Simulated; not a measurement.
**Molecular dynamics of SiNH₇O (part 1 of 3)**

System: SiNH₇O.
Method: RKS B3LYP/6-31G*.

It belongs to a series of runs on one base structure; here: dynamics from the highest image of the converged band.

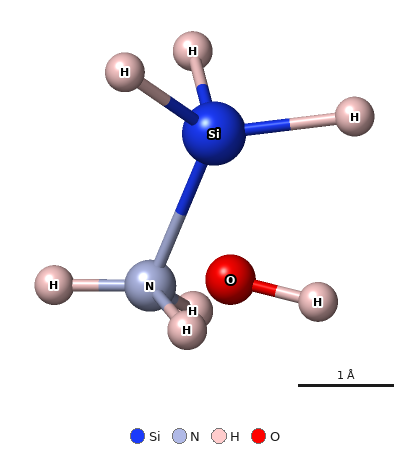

**Figure 1.** The structure as given in the input (ball-and-stick view, seen at a tilt). Bond lengths as drawn: H–N 1.02 to 1.22 Å, H–O 0.97 Å, H–Si 1.48 to 1.52 Å and N–Si 1.92 Å.

The input
```yaml
crystal:
  periodic: [false, false, false]
  atoms:
    - { symbol: Si, position_ang: [0.101694, -0.111156, 0.114225] }
    - { symbol: "N", position_ang: [0.106197, -0.160645, 2.033172] }
    - { symbol: H, position_ang: [-0.812538, -0.119119, 2.471308] }
    - { symbol: H, position_ang: [0.701281, 0.548549, 2.461001] }
    - { symbol: H, position_ang: [1.384021, 0.322399, -0.491609] }
    - { symbol: H, position_ang: [-0.687355, 1.187682, 0.028305] }
    - { symbol: H, position_ang: [-0.859001, -0.987398, -0.621615] }
    - { symbol: O, position_ang: [1.047872, -1.810875, 0.724666] }
    - { symbol: H, position_ang: [0.561645, -2.618003, 0.496713] }
    - { symbol: H, position_ang: [0.628884, -1.240734, 1.806835] }
basis:
  gaussian: { orbitals: "6-31G*" }
hamiltonian:
  xc: b3lyp
md:
  timestep: 0.5
  n_steps: 200
  ensemble: nve
  temperature: 300.0
  initial_velocities: maxwell_boltzmann
  seed: 2898
```

Machine: 1 thread of Arm Neoverse V1, 24 GiB of memory available, shared host.

Run as:
```bash
dft run input.yaml --threads 1 --pin off --max-ram 2048MiB --backend cpu --events-out ev --progress --plain --runs-dir out
```

The program's output
```
Engine: dft, aarch64-unknown-linux-gnu
Functional definition: B3LYP
  parameter a0 = 0.2
  parameter ax = 0.72
  parameter ac = 0.81
  exchange = (1 - a0 - ax)*slater_x + ax*b88_x + a0*exact_x
  correlation = (1 - ac)*vwn_rpa_c + ac*lyp_c
711 factors; integrals over basis functions are off by at most 5.7e-4 eV
mean field evaluation 1: about -11520.7651 eV, gradient 6.3e1 eV
mean field evaluation 2: about -11510.4146 eV, gradient 9.6e1 eV
mean field evaluation 4: about -11527.8912 eV, gradient 5.9e0 eV
mean field evaluation 8: about -11527.9715 eV, gradient 2.7e-2 eV
mean field -11527.97146863 eV, -423.6451375326 hartree, gradient 2.0e-5 eV, S^2 0.000000; 0 other end points of the search recorded, 0 dependent functions left out
the calculation of the forces begins
reference -11527.97167854 eV, -423.6451452464 hartree; 18, 18 occupied and 45, 45 virtual orbitals, 711 factors
md step     0: t =     0.00 fs  T =   300.0 K  F+E_penalty+E_count = -11527.97146863 eV  E_kin = 0.310224 eV  conserved = -11527.66124464 eV  (23 SCF iters)
these checks for a lower state are left out or cut short: starts, cluster_reference, orbital_swaps, neighbouring_geometries, increment
711 factors; integrals over basis functions are off by at most 5.6e-4 eV
mean field evaluation 16: about -11527.9529 eV, gradient 1.8e-3 eV
mean field -11527.96669249 eV, -423.6449620125 hartree, gradient 6.8e-5 eV, S^2 0.000000; 0 other end points of the search recorded, 0 dependent functions left out
the calculation of the forces begins
reference -11527.96690213 eV, -423.6449697167 hartree; 18, 18 occupied and 45, 45 virtual orbitals, 711 factors
md step     1: t =     0.50 fs  T =   295.4 K  F+E_penalty+E_count = -11527.96669249 eV  E_kin = 0.305480 eV  conserved = -11527.66121280 eV  (24 SCF iters)
[... from here on the SCF iterations and repeated set-up lines of each step are left out, up to the last step ...]
md step     2: t =     1.00 fs  T =   280.4 K  F+E_penalty+E_count = -11527.95101261 eV  E_kin = 0.289912 eV  conserved = -11527.66110088 eV  (24 SCF iters)
md step     3: t =     1.50 fs  T =   256.6 K  F+E_penalty+E_count = -11527.92623363 eV  E_kin = 0.265310 eV  conserved = -11527.66092315 eV  (24 SCF iters)
md step     4: t =     2.00 fs  T =   226.8 K  F+E_penalty+E_count = -11527.89520284 eV  E_kin = 0.234500 eV  conserved = -11527.66070292 eV  (24 SCF iters)
md step     5: t =     2.50 fs  T =   194.3 K  F+E_penalty+E_count = -11527.86143648 eV  E_kin = 0.200967 eV  conserved = -11527.66046946 eV  (25 SCF iters)
md step     6: t =     3.00 fs  T =   162.8 K  F+E_penalty+E_count = -11527.82865238 eV  E_kin = 0.168399 eV  conserved = -11527.66025360 eV  (22 SCF iters)
md step     7: t =     3.50 fs  T =   135.6 K  F+E_penalty+E_count = -11527.80027915 eV  E_kin = 0.140196 eV  conserved = -11527.66008345 eV  (23 SCF iters)
md step     8: t =     4.00 fs  T =   115.1 K  F+E_penalty+E_count = -11527.77901966 eV  E_kin = 0.119042 eV  conserved = -11527.65997810 eV  (21 SCF iters)
md step     9: t =     4.50 fs  T =   103.1 K  F+E_penalty+E_count = -11527.76654704 eV  E_kin = 0.106601 eV  conserved = -11527.65994579 eV  (22 SCF iters)
md step    10: t =     5.00 fs  T =   100.0 K  F+E_penalty+E_count = -11527.76337513 eV  E_kin = 0.103392 eV  conserved = -11527.65998317 eV  (22 SCF iters)
md step    11: t =     5.50 fs  T =   105.2 K  F+E_penalty+E_count = -11527.76891049 eV  E_kin = 0.108833 eV  conserved = -11527.66007790 eV  (23 SCF iters)
md step    12: t =     6.00 fs  T =   117.4 K  F+E_penalty+E_count = -11527.78164950 eV  E_kin = 0.121438 eV  conserved = -11527.66021109 eV  (23 SCF iters)
md step    13: t =     6.50 fs  T =   134.5 K  F+E_penalty+E_count = -11527.79946667 eV  E_kin = 0.139103 eV  conserved = -11527.66036393 eV  (25 SCF iters)
md step    14: t =     7.00 fs  T =   154.2 K  F+E_penalty+E_count = -11527.81992324 eV  E_kin = 0.159405 eV  conserved = -11527.66051820 eV  (26 SCF iters)
md step    15: t =     7.50 fs  T =   174.0 K  F+E_penalty+E_count = -11527.84055992 eV  E_kin = 0.179902 eV  conserved = -11527.66065810 eV  (24 SCF iters)
md step    16: t =     8.00 fs  T =   191.8 K  F+E_penalty+E_count = -11527.85915347 eV  E_kin = 0.198384 eV  conserved = -11527.66076970 eV  (24 SCF iters)
md step    17: t =     8.50 fs  T =   206.1 K  F+E_penalty+E_count = -11527.87394357 eV  E_kin = 0.213103 eV  conserved = -11527.66084022 eV  (24 SCF iters)
md step    18: t =     9.00 fs  T =   215.6 K  F+E_penalty+E_count = -11527.88383846 eV  E_kin = 0.222980 eV  conserved = -11527.66085883 eV  (24 SCF iters)
md step    19: t =     9.50 fs  T =   220.3 K  F+E_penalty+E_count = -11527.88858473 eV  E_kin = 0.227765 eV  conserved = -11527.66081959 eV  (24 SCF iters)
md step    20: t =    10.00 fs  T =   220.6 K  F+E_penalty+E_count = -11527.88885296 eV  E_kin = 0.228125 eV  conserved = -11527.66072821 eV  (24 SCF iters)
md step    21: t =    10.50 fs  T =   218.1 K  F+E_penalty+E_count = -11527.88615657 eV  E_kin = 0.225553 eV  conserved = -11527.66060388 eV  (24 SCF iters)
md step    22: t =    11.00 fs  T =   214.8 K  F+E_penalty+E_count = -11527.88255081 eV  E_kin = 0.222069 eV  conserved = -11527.66048158 eV  (24 SCF iters)
md step    23: t =    11.50 fs  T =   212.5 K  F+E_penalty+E_count = -11527.88010795 eV  E_kin = 0.219704 eV  conserved = -11527.66040428 eV  (24 SCF iters)
md step    24: t =    12.00 fs  T =   212.6 K  F+E_penalty+E_count = -11527.88028122 eV  E_kin = 0.219872 eV  conserved = -11527.66040886 eV  (24 SCF iters)
md step    25: t =    12.50 fs  T =   215.5 K  F+E_penalty+E_count = -11527.88337115 eV  E_kin = 0.222864 eV  conserved = -11527.66050742 eV  (24 SCF iters)
md step    26: t =    13.00 fs  T =   220.2 K  F+E_penalty+E_count = -11527.88837235 eV  E_kin = 0.227703 eV  conserved = -11527.66066942 eV  (24 SCF iters)
md step    27: t =    13.50 fs  T =   225.0 K  F+E_penalty+E_count = -11527.89345374 eV  E_kin = 0.232639 eV  conserved = -11527.66081516 eV  (24 SCF iters)
md step    28: t =    14.00 fs  T =   228.5 K  F+E_penalty+E_count = -11527.89714058 eV  E_kin = 0.236304 eV  conserved = -11527.66083633 eV  (24 SCF iters)
md step    29: t =    14.50 fs  T =   231.3 K  F+E_penalty+E_count = -11527.89984255 eV  E_kin = 0.239181 eV  conserved = -11527.66066193 eV  (24 SCF iters)
md step    30: t =    15.00 fs  T =   236.4 K  F+E_penalty+E_count = -11527.90475186 eV  E_kin = 0.244407 eV  conserved = -11527.66034482 eV  (24 SCF iters)
md step    31: t =    15.50 fs  T =   248.3 K  F+E_penalty+E_count = -11527.91689891 eV  E_kin = 0.256812 eV  conserved = -11527.66008643 eV  (25 SCF iters)
md step    32: t =    16.00 fs  T =   270.8 K  F+E_penalty+E_count = -11527.94014337 eV  E_kin = 0.280029 eV  conserved = -11527.66011392 eV  (25 SCF iters)
md step    33: t =    16.50 fs  T =   303.1 K  F+E_penalty+E_count = -11527.97393884 eV  E_kin = 0.313460 eV  conserved = -11527.66047918 eV  (24 SCF iters)
md step    34: t =    17.00 fs  T =   340.1 K  F+E_penalty+E_count = -11528.01265891 eV  E_kin = 0.351661 eV  conserved = -11527.66099771 eV  (25 SCF iters)
md step    35: t =    17.50 fs  T =   374.2 K  F+E_penalty+E_count = -11528.04831125 eV  E_kin = 0.386909 eV  conserved = -11527.66140177 eV  (25 SCF iters)
md step    36: t =    18.00 fs  T =   399.4 K  F+E_penalty+E_count = -11528.07451178 eV  E_kin = 0.412981 eV  conserved = -11527.66153108 eV  (25 SCF iters)
md step    37: t =    18.50 fs  T =   413.5 K  F+E_penalty+E_count = -11528.08898764 eV  E_kin = 0.427601 eV  conserved = -11527.66138714 eV  (25 SCF iters)
md step    38: t =    19.00 fs  T =   418.4 K  F+E_penalty+E_count = -11528.09370106 eV  E_kin = 0.432630 eV  conserved = -11527.66107092 eV  (25 SCF iters)
md step    39: t =    19.50 fs  T =   418.5 K  F+E_penalty+E_count = -11528.09341764 eV  E_kin = 0.432718 eV  conserved = -11527.66069962 eV  (24 SCF iters)
md step    40: t =    20.00 fs  T =   419.2 K  F+E_penalty+E_count = -11528.09389624 eV  E_kin = 0.433527 eV  conserved = -11527.66036895 eV  (24 SCF iters)
md step    41: t =    20.50 fs  T =   425.7 K  F+E_penalty+E_count = -11528.10034133 eV  E_kin = 0.440194 eV  conserved = -11527.66014754 eV  (25 SCF iters)
md step    42: t =    21.00 fs  T =   441.1 K  F+E_penalty+E_count = -11528.11626158 eV  E_kin = 0.456178 eV  conserved = -11527.66008360 eV  (25 SCF iters)
md step    43: t =    21.50 fs  T =   466.6 K  F+E_penalty+E_count = -11528.14267711 eV  E_kin = 0.482471 eV  conserved = -11527.66020657 eV  (25 SCF iters)
md step    44: t =    22.00 fs  T =   500.1 K  F+E_penalty+E_count = -11528.17765845 eV  E_kin = 0.517136 eV  conserved = -11527.66052217 eV  (25 SCF iters)
md step    45: t =    22.50 fs  T =   537.0 K  F+E_penalty+E_count = -11528.21630768 eV  E_kin = 0.555315 eV  conserved = -11527.66099271 eV  (23 SCF iters)
md step    46: t =    23.00 fs  T =   570.5 K  F+E_penalty+E_count = -11528.25147022 eV  E_kin = 0.589960 eV  conserved = -11527.66150988 eV  (24 SCF iters)
md step    47: t =    23.50 fs  T =   593.5 K  F+E_penalty+E_count = -11528.27555861 eV  E_kin = 0.613681 eV  conserved = -11527.66187761 eV  (24 SCF iters)
md step    48: t =    24.00 fs  T =   601.3 K  F+E_penalty+E_count = -11528.28363730 eV  E_kin = 0.621782 eV  conserved = -11527.66185525 eV  (24 SCF iters)
md step    49: t =    24.50 fs  T =   595.4 K  F+E_penalty+E_count = -11528.27695908 eV  E_kin = 0.615646 eV  conserved = -11527.66131265 eV  (24 SCF iters)
md step    50: t =    25.00 fs  T =   584.2 K  F+E_penalty+E_count = -11528.26456627 eV  E_kin = 0.604126 eV  conserved = -11527.66044075 eV  (24 SCF iters)
md step    51: t =    25.50 fs  T =   580.5 K  F+E_penalty+E_count = -11528.26006248 eV  E_kin = 0.600300 eV  conserved = -11527.65976231 eV  (25 SCF iters)
md step    52: t =    26.00 fs  T =   593.8 K  F+E_penalty+E_count = -11528.27379008 eV  E_kin = 0.614046 eV  conserved = -11527.65974380 eV  (22 SCF iters)
md step    53: t =    26.50 fs  T =   624.4 K  F+E_penalty+E_count = -11528.30607403 eV  E_kin = 0.645723 eV  conserved = -11527.66035104 eV  (25 SCF iters)
md step    54: t =    27.00 fs  T =   664.0 K  F+E_penalty+E_count = -11528.34769679 eV  E_kin = 0.686587 eV  conserved = -11527.66110931 eV  (25 SCF iters)
md step    55: t =    27.50 fs  T =   701.3 K  F+E_penalty+E_count = -11528.38677106 eV  E_kin = 0.725193 eV  conserved = -11527.66157799 eV  (24 SCF iters)
md step    56: t =    28.00 fs  T =   728.9 K  F+E_penalty+E_count = -11528.41542330 eV  E_kin = 0.753781 eV  conserved = -11527.66164181 eV  (24 SCF iters)
md step    57: t =    28.50 fs  T =   745.1 K  F+E_penalty+E_count = -11528.43191230 eV  E_kin = 0.770484 eV  conserved = -11527.66142827 eV  (24 SCF iters)
md step    58: t =    29.00 fs  T =   752.3 K  F+E_penalty+E_count = -11528.43900619 eV  E_kin = 0.777894 eV  conserved = -11527.66111196 eV  (24 SCF iters)
md step    59: t =    29.50 fs  T =   754.8 K  F+E_penalty+E_count = -11528.44137830 eV  E_kin = 0.780567 eV  conserved = -11527.66081158 eV  (24 SCF iters)
md step    60: t =    30.00 fs  T =   757.3 K  F+E_penalty+E_count = -11528.44366426 eV  E_kin = 0.783076 eV  conserved = -11527.66058780 eV  (25 SCF iters)
md step    61: t =    30.50 fs  T =   762.9 K  F+E_penalty+E_count = -11528.44936485 eV  E_kin = 0.788889 eV  conserved = -11527.66047579 eV  (25 SCF iters)
md step    62: t =    31.00 fs  T =   773.3 K  F+E_penalty+E_count = -11528.46019602 eV  E_kin = 0.799690 eV  conserved = -11527.66050565 eV  (24 SCF iters)
md step    63: t =    31.50 fs  T =   788.0 K  F+E_penalty+E_count = -11528.47558939 eV  E_kin = 0.814887 eV  conserved = -11527.66070195 eV  (25 SCF iters)
md step    64: t =    32.00 fs  T =   803.9 K  F+E_penalty+E_count = -11528.49237056 eV  E_kin = 0.831311 eV  conserved = -11527.66105962 eV  (25 SCF iters)
md step    65: t =    32.50 fs  T =   815.7 K  F+E_penalty+E_count = -11528.50498224 eV  E_kin = 0.843479 eV  conserved = -11527.66150281 eV  (24 SCF iters)
md step    66: t =    33.00 fs  T =   817.1 K  F+E_penalty+E_count = -11528.50684516 eV  E_kin = 0.844997 eV  conserved = -11527.66184793 eV  (24 SCF iters)
md step    67: t =    33.50 fs  T =   804.1 K  F+E_penalty+E_count = -11528.49331054 eV  E_kin = 0.831485 eV  conserved = -11527.66182574 eV  (24 SCF iters)
md step    68: t =    34.00 fs  T =   777.9 K  F+E_penalty+E_count = -11528.46567239 eV  E_kin = 0.804431 eV  conserved = -11527.66124106 eV  (24 SCF iters)
md step    69: t =    34.50 fs  T =   748.0 K  F+E_penalty+E_count = -11528.43372339 eV  E_kin = 0.773482 eV  conserved = -11527.66024100 eV  (25 SCF iters)
md step    70: t =    35.00 fs  T =   728.8 K  F+E_penalty+E_count = -11528.41308556 eV  E_kin = 0.753684 eV  conserved = -11527.65940162 eV  (25 SCF iters)
md step    71: t =    35.50 fs  T =   732.3 K  F+E_penalty+E_count = -11528.41653798 eV  E_kin = 0.757222 eV  conserved = -11527.65931641 eV  (25 SCF iters)
md step    72: t =    36.00 fs  T =   759.5 K  F+E_penalty+E_count = -11528.44542637 eV  E_kin = 0.785414 eV  conserved = -11527.66001228 eV  (25 SCF iters)
md step    73: t =    36.50 fs  T =   801.0 K  F+E_penalty+E_count = -11528.48922553 eV  E_kin = 0.828275 eV  conserved = -11527.66095062 eV  (24 SCF iters)
md step    74: t =    37.00 fs  T =   843.0 K  F+E_penalty+E_count = -11528.53328080 eV  E_kin = 0.871688 eV  conserved = -11527.66159305 eV  (24 SCF iters)
md step    75: t =    37.50 fs  T =   875.3 K  F+E_penalty+E_count = -11528.56694060 eV  E_kin = 0.905161 eV  conserved = -11527.66177967 eV  (24 SCF iters)
md step    76: t =    38.00 fs  T =   894.3 K  F+E_penalty+E_count = -11528.58643804 eV  E_kin = 0.924798 eV  conserved = -11527.66164036 eV  (24 SCF iters)
md step    77: t =    38.50 fs  T =   901.3 K  F+E_penalty+E_count = -11528.59333236 eV  E_kin = 0.931974 eV  conserved = -11527.66135794 eV  (24 SCF iters)
md step    78: t =    39.00 fs  T =   900.1 K  F+E_penalty+E_count = -11528.59180061 eV  E_kin = 0.930748 eV  conserved = -11527.66105256 eV  (24 SCF iters)
md step    79: t =    39.50 fs  T =   895.4 K  F+E_penalty+E_count = -11528.58665376 eV  E_kin = 0.925868 eV  conserved = -11527.66078529 eV  (24 SCF iters)
md step    80: t =    40.00 fs  T =   891.2 K  F+E_penalty+E_count = -11528.58220152 eV  E_kin = 0.921603 eV  conserved = -11527.66059873 eV  (24 SCF iters)
md step    81: t =    40.50 fs  T =   890.6 K  F+E_penalty+E_count = -11528.58145837 eV  E_kin = 0.920919 eV  conserved = -11527.66053934 eV  (24 SCF iters)
md step    82: t =    41.00 fs  T =   894.2 K  F+E_penalty+E_count = -11528.58537487 eV  E_kin = 0.924723 eV  conserved = -11527.66065225 eV  (24 SCF iters)
md step    83: t =    41.50 fs  T =   900.6 K  F+E_penalty+E_count = -11528.59220147 eV  E_kin = 0.931255 eV  conserved = -11527.66094658 eV  (24 SCF iters)
md step    84: t =    42.00 fs  T =   905.3 K  F+E_penalty+E_count = -11528.59750391 eV  E_kin = 0.936160 eV  conserved = -11527.66134424 eV  (24 SCF iters)
md step    85: t =    42.50 fs  T =   903.1 K  F+E_penalty+E_count = -11528.59555782 eV  E_kin = 0.933913 eV  conserved = -11527.66164486 eV  (24 SCF iters)
md step    86: t =    43.00 fs  T =   890.6 K  F+E_penalty+E_count = -11528.58252124 eV  E_kin = 0.920948 eV  conserved = -11527.66157312 eV  (24 SCF iters)
md step    87: t =    43.50 fs  T =   869.8 K  F+E_penalty+E_count = -11528.56045135 eV  E_kin = 0.899470 eV  conserved = -11527.66098163 eV  (24 SCF iters)
md step    88: t =    44.00 fs  T =   850.0 K  F+E_penalty+E_count = -11528.53908833 eV  E_kin = 0.878976 eV  conserved = -11527.66011265 eV  (24 SCF iters)
md step    89: t =    44.50 fs  T =   843.5 K  F+E_penalty+E_count = -11528.53183285 eV  E_kin = 0.872257 eV  conserved = -11527.65957555 eV  (26 SCF iters)
md step    90: t =    45.00 fs  T =   857.7 K  F+E_penalty+E_count = -11528.54671566 eV  E_kin = 0.886884 eV  conserved = -11527.65983125 eV  (26 SCF iters)
md step    91: t =    45.50 fs  T =   888.8 K  F+E_penalty+E_count = -11528.57980548 eV  E_kin = 0.919107 eV  conserved = -11527.66069895 eV  (25 SCF iters)
md step    92: t =    46.00 fs  T =   924.7 K  F+E_penalty+E_count = -11528.61780041 eV  E_kin = 0.956241 eV  conserved = -11527.66155973 eV  (24 SCF iters)
md step    93: t =    46.50 fs  T =   952.6 K  F+E_penalty+E_count = -11528.64704513 eV  E_kin = 0.985088 eV  conserved = -11527.66195726 eV  (24 SCF iters)
md step    94: t =    47.00 fs  T =   965.8 K  F+E_penalty+E_count = -11528.66057262 eV  E_kin = 0.998716 eV  conserved = -11527.66185630 eV  (24 SCF iters)
md step    95: t =    47.50 fs  T =   964.8 K  F+E_penalty+E_count = -11528.65913126 eV  E_kin = 0.997667 eV  conserved = -11527.66146467 eV  (24 SCF iters)
md step    96: t =    48.00 fs  T =   954.8 K  F+E_penalty+E_count = -11528.64833357 eV  E_kin = 0.987335 eV  conserved = -11527.66099871 eV  (24 SCF iters)
md step    97: t =    48.50 fs  T =   942.6 K  F+E_penalty+E_count = -11528.63533889 eV  E_kin = 0.974748 eV  conserved = -11527.66059131 eV  (25 SCF iters)
md step    98: t =    49.00 fs  T =   934.5 K  F+E_penalty+E_count = -11528.62661204 eV  E_kin = 0.966299 eV  conserved = -11527.66031275 eV  (24 SCF iters)
md step    99: t =    49.50 fs  T =   934.6 K  F+E_penalty+E_count = -11528.62663304 eV  E_kin = 0.966420 eV  conserved = -11527.66021282 eV  (23 SCF iters)
md step   100: t =    50.00 fs  T =   944.5 K  F+E_penalty+E_count = -11528.63700821 eV  E_kin = 0.976671 eV  conserved = -11527.66033757 eV  (24 SCF iters)
md step   101: t =    50.50 fs  T =   962.3 K  F+E_penalty+E_count = -11528.65576471 eV  E_kin = 0.995056 eV  conserved = -11527.66070862 eV  (25 SCF iters)
md step   102: t =    51.00 fs  T =   982.4 K  F+E_penalty+E_count = -11528.67715960 eV  E_kin = 1.015891 eV  conserved = -11527.66126827 eV  (24 SCF iters)
md step   103: t =    51.50 fs  T =   997.0 K  F+E_penalty+E_count = -11528.69279821 eV  E_kin = 1.030977 eV  conserved = -11527.66182095 eV  (24 SCF iters)
md step   104: t =    52.00 fs  T =   998.8 K  F+E_penalty+E_count = -11528.69484860 eV  E_kin = 1.032812 eV  conserved = -11527.66203648 eV  (24 SCF iters)
md step   105: t =    52.50 fs  T =   985.8 K  F+E_penalty+E_count = -11528.68103252 eV  E_kin = 1.019401 eV  conserved = -11527.66163103 eV  (24 SCF iters)
md step   106: t =    53.00 fs  T =   964.9 K  F+E_penalty+E_count = -11528.65847404 eV  E_kin = 0.997760 eV  conserved = -11527.66071432 eV  (24 SCF iters)
md step   107: t =    53.50 fs  T =   949.2 K  F+E_penalty+E_count = -11528.64148568 eV  E_kin = 0.981553 eV  conserved = -11527.65993309 eV  (25 SCF iters)
```

Timing: the B3LYP/6-31G* dynamics run behind this (10 atoms in its input) took 7.3 min of wall time on one thread of Arm Neoverse V1. The machine was shared, and the program was a development build.
